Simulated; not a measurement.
**Run report: Si$_{2}$H$_{5}$OF$_{3}$, geometry relaxation (part 1 of 2)**

Si$_{2}$H$_{5}$OF$_{3}$, computed with RKS PBE/6-31G*.

The input holds or restrains some coordinates. It belongs to a series of runs on one base structure; here: pulled along the bonds that form and break, towards end B. Figures and captions count atoms from 1; the log counts them from 0 in places.

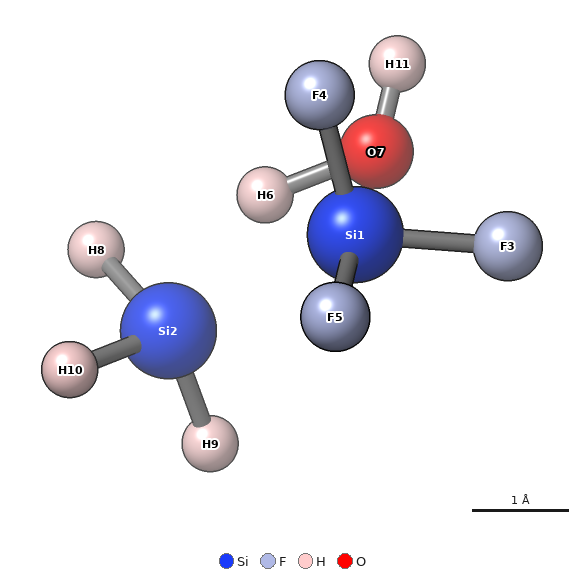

Figure 1. The input geometry (ball-and-stick view, seen at a tilt; atoms are numbered from 1 in the order of the input). Bond lengths as drawn: F–Si 1.59 to 1.62 Å, H–O 0.96 to 1.27 Å and H–Si 1.46 to 1.50 Å.

## Input file
```yaml
crystal:
  periodic: [false, false, false]
  atoms:
    - { symbol: Si, position_ang: [-0.732, -0.9583, -0.2091] }
    - { symbol: Si, position_ang: [-0.0377, 1.5371, -0.1442] }
    - { symbol: F, position_ang: [-0.4653, -2.1926, -1.1827] }
    - { symbol: F, position_ang: [-0.9444, -1.5402, 1.268] }
    - { symbol: F, position_ang: [-2.2799, -0.7577, -0.6336] }
    - { symbol: H, position_ang: [1.1885, 0.2178, 0.3858] }
    - { symbol: O, position_ang: [1.3068, -1.0205, 0.1514] }
    - { symbol: H, position_ang: [0.9728, 2.0186, 0.8472] }
    - { symbol: H, position_ang: [0.443, 1.9878, -1.4507] }
    - { symbol: H, position_ang: [-1.2316, 2.3015, 0.2056] }
    - { symbol: H, position_ang: [1.7798, -1.5935, 0.7622] }
basis:
  gaussian: { orbitals: "6-31G*" }
hamiltonian:
  xc: pbe
relax:
  f_tol: 0.15
  max_steps: 25
  restrain:
    - { distance: [0, 6], at: 1.77, k: 30.0 }
    - { distance: [5, 1], at: 1.42, k: 30.0 }
    - { distance: [0, 1], at: 3.52, k: 30.0 }
    - { distance: [5, 6], at: 2.27, k: 30.0 }
output:
  orbitals: {}
```

Hardware: 2 threads of Arm Neoverse V2, 24 GiB of memory available, shared host.

Launch command:
```bash
dft run input.yaml --threads 2 --pin off --max-ram 3072MiB --backend cpu --events-out ev --progress --plain --runs-dir out
```

## Output
```
The last accepted step is kept in [file] (removed where the run ends without a failure and the disk answers)
Engine: dft, aarch64-unknown-linux-gnu
Functional definition: PBE
  parameter kappa = 0.804
  parameter beta = 0.06672455060314922
  exchange = pbe_x(kappa = kappa, mu = beta*pi^2/3)
  correlation = pbe_c(beta = beta)
1155 factors; their error is unknown
mean field evaluation 1: about -26010.4768 eV, gradient 6.7e1 eV
mean field evaluation 2: about -25982.7830 eV, gradient 1.4e2 eV
mean field evaluation 4: about -26017.6177 eV, gradient 9.3e0 eV
mean field evaluation 8: about -26017.7587 eV, gradient 2.7e-1 eV
mean field evaluation 16: about -26017.6644 eV, gradient 2.9e-4 eV
mean field -26017.66435220 eV, -956.1315295369 hartree, gradient 3.3e-5 eV, S^2 0.000000; 0 other end points of the search recorded, 0 dependent functions left out
the calculation of the forces begins
reference -26017.66439517 eV, -956.1315311160 hartree; 34, 34 occupied and 74, 74 virtual orbitals, 1155 factors
relax step   1: F+E_penalty+E_count = -26017.66435220 eV  Δ(F+E_penalty+E_count) = +0.000e0 eV  max|allowed force component| = 4.017e0 eV/Å  E_restraint = 32.57286893 eV  max|allowed force component, restraints' pulls added| = 3.529e1 eV/Å  Δτ_max = 0.0000 Å  (28 SCF iters, accepted)
  distance Si 0 - O 6 = 2.0714 Å
  distance H 5 - Si 1 = 1.8775 Å
  distance Si 0 - Si 1 = 2.5910 Å
  distance H 5 - O 6 = 1.2658 Å
these checks for a lower state are left out or cut short: starts, cluster_reference, orbital_swaps, neighbouring_geometries, increment
1155 factors; their error is unknown
mean field -26016.46591783 eV, -956.0874878863 hartree, gradient 2.4e-5 eV, S^2 0.000000; 0 other end points of the search recorded, 0 dependent functions left out
[... from here on the field's lines of each further geometry are left out, up to the last ...]
relax step   2: F+E_penalty+E_count = -26016.46591783 eV  Δ(F+E_penalty+E_count) = +1.198e0 eV  max|allowed force component| = 3.015e0 eV/Å  E_restraint = 16.51822294 eV  max|allowed force component, restraints' pulls added| = 2.506e1 eV/Å  Δτ_max = 0.1948 Å  (35 SCF iters, accepted)
relax step   3: F+E_penalty+E_count = -26015.75054162 eV  Δ(F+E_penalty+E_count) = +7.154e-1 eV  max|allowed force component| = 2.991e0 eV/Å  E_restraint = 6.17131213 eV  max|allowed force component, restraints' pulls added| = 1.343e1 eV/Å  Δτ_max = 0.1949 Å  (37 SCF iters, accepted)
relax step   4: F+E_penalty+E_count = -26016.60213001 eV  Δ(F+E_penalty+E_count) = -8.516e-1 eV  max|allowed force component| = 2.550e0 eV/Å  E_restraint = 0.59119632 eV  max|allowed force component, restraints' pulls added| = 3.447e0 eV/Å  Δτ_max = 0.1946 Å  (35 SCF iters, accepted)
relax step   5: F+E_penalty+E_count = -26018.04705095 eV  Δ(F+E_penalty+E_count) = -1.445e0 eV  max|allowed force component| = 2.309e0 eV/Å  E_restraint = 0.03000290 eV  max|allowed force component, restraints' pulls added| = 2.309e0 eV/Å  Δτ_max = 0.1949 Å  (33 SCF iters, accepted)
relax step   6: F+E_penalty+E_count = -26018.98756289 eV  Δ(F+E_penalty+E_count) = -9.405e-1 eV  max|allowed force component| = 1.531e0 eV/Å  E_restraint = 0.07292153 eV  max|allowed force component, restraints' pulls added| = 1.647e0 eV/Å  Δτ_max = 0.1986 Å  (30 SCF iters, accepted)
relax step   7: F+E_penalty+E_count = -26019.56271134 eV  Δ(F+E_penalty+E_count) = -5.751e-1 eV  max|allowed force component| = 1.095e0 eV/Å  E_restraint = 0.07421298 eV  max|allowed force component, restraints' pulls added| = 1.021e0 eV/Å  Δτ_max = 0.1949 Å  (28 SCF iters, accepted)
relax step   8: F+E_penalty+E_count = -26019.84238582 eV  Δ(F+E_penalty+E_count) = -2.797e-1 eV  max|allowed force component| = 1.589e0 eV/Å  E_restraint = 0.06243362 eV  max|allowed force component, restraints' pulls added| = 7.538e-1 eV/Å  Δτ_max = 0.1931 Å  (28 SCF iters, accepted)
relax step   9: F+E_penalty+E_count = -26020.07624990 eV  Δ(F+E_penalty+E_count) = -2.339e-1 eV  max|allowed force component| = 1.687e0 eV/Å  E_restraint = 0.07231932 eV  max|allowed force component, restraints' pulls added| = 5.268e-1 eV/Å  Δτ_max = 0.1999 Å  (28 SCF iters, accepted)
relax step  10: F+E_penalty+E_count = -26020.20104006 eV  Δ(F+E_penalty+E_count) = -1.248e-1 eV  max|allowed force component| = 1.751e0 eV/Å  E_restraint = 0.07489544 eV  max|allowed force component, restraints' pulls added| = 2.047e-1 eV/Å  Δτ_max = 0.1990 Å  (27 SCF iters, accepted)
relax step  11: F+E_penalty+E_count = -26020.22895885 eV  Δ(F+E_penalty+E_count) = -2.792e-2 eV  max|allowed force component| = 1.789e0 eV/Å  E_restraint = 0.07531759 eV  max|allowed force component, restraints' pulls added| = 1.270e-1 eV/Å  Δτ_max = 0.1991 Å  (28 SCF iters, accepted)
relax step  12: F+E_penalty+E_count = -26020.23286032 eV  Δ(F+E_penalty+E_count) = -3.901e-3 eV  max|allowed force component| = 1.785e0 eV/Å  E_restraint = 0.07884678 eV  max|allowed force component, restraints' pulls added| = 4.041e-1 eV/Å  Δτ_max = 0.1789 Å  (27 SCF iters, accepted)
the calculation of the forces begins
reference -26020.23959608 eV, -956.2261680042 hartree; 34, 34 occupied and 74, 74 virtual orbitals, 1155 factors
relax step  13: F+E_penalty+E_count = -26020.23955214 eV  Δ(F+E_penalty+E_count) = -6.692e-3 eV  max|allowed force component| = 1.791e0 eV/Å  E_restraint = 0.07294484 eV  max|allowed force component, restraints' pulls added| = 9.360e-2 eV/Å  Δτ_max = 0.0442 Å  (29 SCF iters, accepted)
```

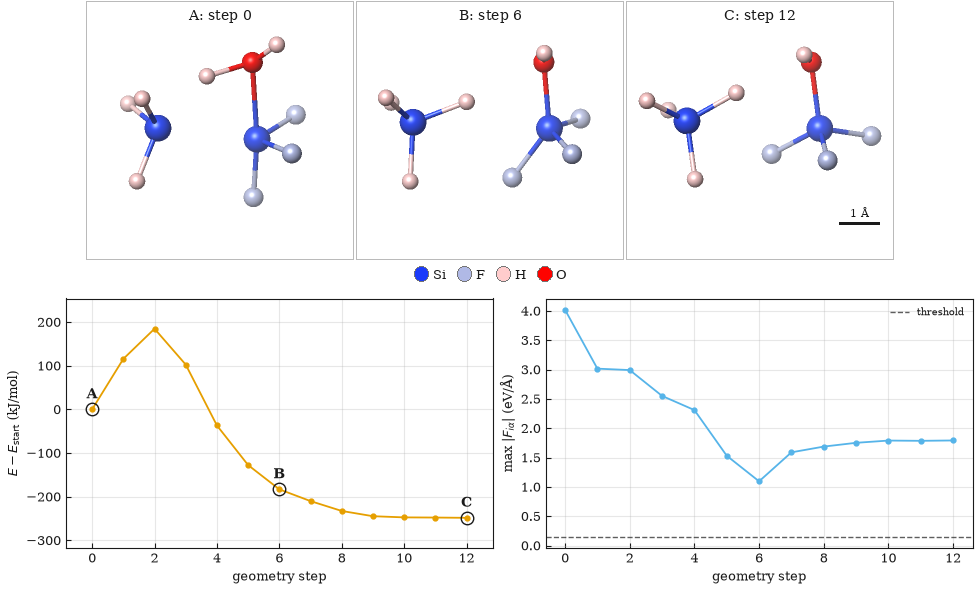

Figure 2. Frames of the restrained relaxation (ball-and-stick view, seen at a tilt) above the curves, on which the letters mark them (the first geometry is step 0 here and step 1 in the log).

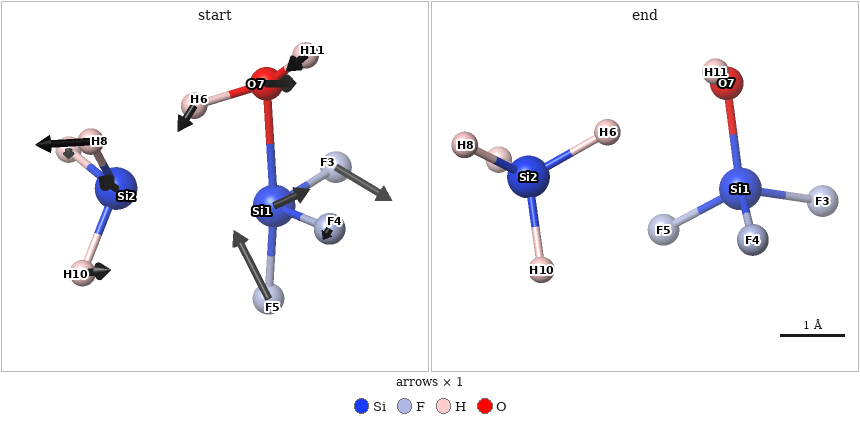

Figure 3. Before (left) and after (right) the restrained relaxation, at one scale (ball-and-stick view, seen at a tilt). The black arrows give the displacements, at true length. F5 moves most after the best rigid fit: 1.25 Å. Largest moves by element: F 1.25 Å, H 0.90 Å, O 0.72 Å, Si 0.64 Å. Distances before and after: H6–O7 1.266 → 2.280 Å, Si2–H6 1.878 → 1.451 Å, Si1–O7 2.071 → 1.709 Å, Si2–H10 1.460 → 1.499 Å. New bonds form: Si2–H6 (1.88 → 1.45 Å). Among the angles that change: F5–Si1–O7 172.4° → 112.4°, F4–Si1–O7 87.7° → 111.6°, F3–Si1–O7 85.3° → 108.3°. Over 12 geometry steps the energy falls by 248.5 kJ/mol. Largest force component: 4 eV/Å at the start, 1.8 eV/Å at the end. (Atoms are counted from 1 in the order of the input.)

```
  distance Si 0 - O 6 = 1.7093 Å
  distance H 5 - Si 1 = 1.4512 Å
  distance Si 0 - Si 1 = 3.5304 Å
  distance H 5 - O 6 = 2.2798 Å
1155 factors; their error is unknown
mean field -26020.23955214 eV, -956.2261663893 hartree, gradient 1.2e-5 eV, S^2 0.000000; 1 other end points of the search recorded, 0 dependent functions left out
the calculation of the forces begins
reference -26020.23959608 eV, -956.2261680042 hartree; 34, 34 occupied and 74, 74 virtual orbitals, 1155 factors
Total energy: -26020.23959608 eV, -956.2261680042 hartree
Atom 0 at    -0.548002    -1.575085    -0.264056 Å, force     1.692986    -0.323515     0.014216 eV/Å
Atom 1 at     0.240571     1.840986     0.150878 Å, force    -0.347237     1.082905    -0.173033 eV/Å
Atom 2 at    -1.044027    -2.959960    -0.886104 Å, force     0.011203     0.037256     0.012887 eV/Å
Atom 3 at    -1.156437    -1.417442     1.210069 Å, force     0.036754     0.008180    -0.075612 eV/Å
Atom 4 at    -1.146388    -0.421941    -1.203837 Å, force     0.033566    -0.053599     0.031584 eV/Å
Atom 5 at     0.802748     0.548877     0.497905 Å, force     0.308608    -0.466678     0.329876 eV/Å
Atom 6 at     1.161152    -1.577275    -0.242624 Å, force    -1.791068    -0.317528    -0.091683 eV/Å
Atom 7 at     1.019307     2.906849     0.866808 Å, force    -0.025198    -0.009953    -0.008306 eV/Å
Atom 8 at     0.359470     2.030116    -1.326288 Å, force     0.010745     0.049969    -0.000956 eV/Å
Atom 9 at    -1.195993     1.904132     0.575733 Å, force     0.067045     0.015813    -0.002921 eV/Å
Atom 10 at     1.507601    -1.279258     0.621415 Å, force     0.002597    -0.022849    -0.036053 eV/Å
Dipole moment:     0.188543     0.127403     0.272231 e Å
```

## Trajectory as extended XYZ (Å, eV, eV/Å), 13 frames, from step=1 to step=13
```
11
Properties=species:S:1:pos:R:3:forces:R:3 step=1 energy=-26017.66435
Si   -0.7320   -0.9583   -0.2091    0.4231   0.6043   0.6888
Si   -0.0377    1.5371   -0.1442   -0.9103  -0.9206  -0.5554
F    -0.4653   -2.1926   -1.1827    0.5653  -0.5287  -0.9041
F    -0.9444   -1.5402    1.2680    0.0045  -0.0620   0.9325
F    -2.2799   -0.7577   -0.6336   -0.4256   0.7908  -0.2546
H     1.1885    0.2178    0.3858    0.8915  -3.8267   0.1477
O     1.3068   -1.0205    0.1514   -1.0040   4.0174  -1.0493
H     0.9728    2.0186    0.8472    0.4283  -0.1592   0.2680
H     0.4430    1.9878   -1.4507    0.2371   0.1870  -0.5908
H    -1.2316    2.3015    0.2056   -0.6236   0.2692   0.2449
H     1.7798   -1.5935    0.7622    0.4138  -0.3714   1.0723
11
Properties=species:S:1:pos:R:3:forces:R:3 step=2 energy=-26016.46592
Si   -0.7282   -1.0910   -0.1989    1.1265   2.0133   1.2486
Si    0.0498    1.6532   -0.1238   -1.8527  -1.7222  -0.9450
F    -0.4591   -2.2405   -1.2099    0.2149  -1.7578  -1.8197
F    -0.9481   -1.5623    1.2948   -0.4323  -0.3858   1.3281
F    -2.2718   -0.7577   -0.6330    0.4281   0.5645  -0.0427
H     1.1177    0.3993    0.3859   -0.5545  -2.5809  -0.4273
O     1.2500   -1.1255    0.1076   -0.2753   3.0150  -0.4639
H     0.9931    2.0262    0.8638    1.4567   1.0405   1.2842
H     0.4503    1.9949   -1.4643    0.4601   0.4284  -0.9026
H    -1.2345    2.3050    0.2081   -0.2918   0.0140   0.2877
H     1.7809   -1.6017    0.7696   -0.2798  -0.6292   0.4527
```

Timing: the PBE/6-31G* relaxation behind this (11 atoms in its input) took 28 s of wall time on 2 threads of Arm Neoverse V2. The machine was shared, and the program was a development build.
